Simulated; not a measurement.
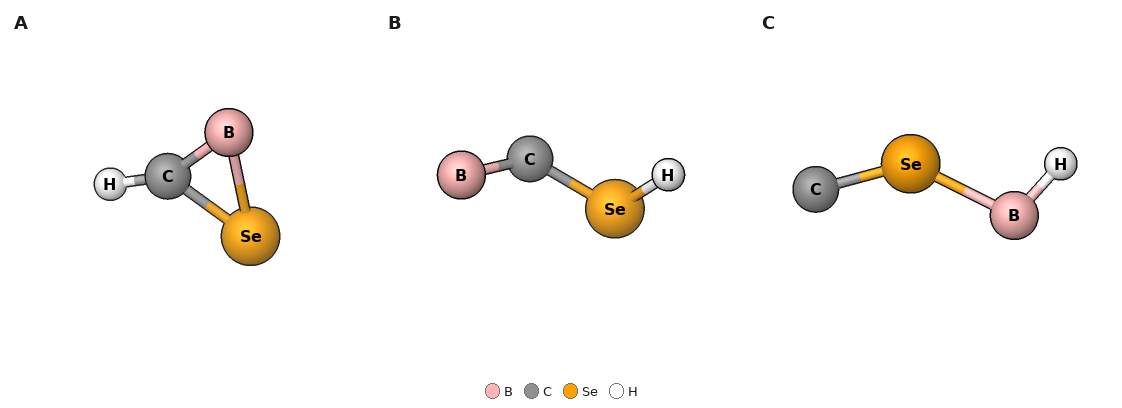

3 stationary structures of one formula. Geometries: PBE-D4/def2-SVP. Electronic energies: PBE-D4/def2-SVP, without zero-point energy. No frequency run is at hand to confirm each as a minimum.

**Rank them by energy, lowest first.**

A is lowest; B lies 1.628 eV above it (C1), C lies 2.850 eV above it (Cs).

Cost: 3 timed runs behind this (inputs of 4 atoms) needed 11 to 60 s of wall time each, on 2 threads of Arm Neoverse V1. The hosts were shared, and the program was a development build.
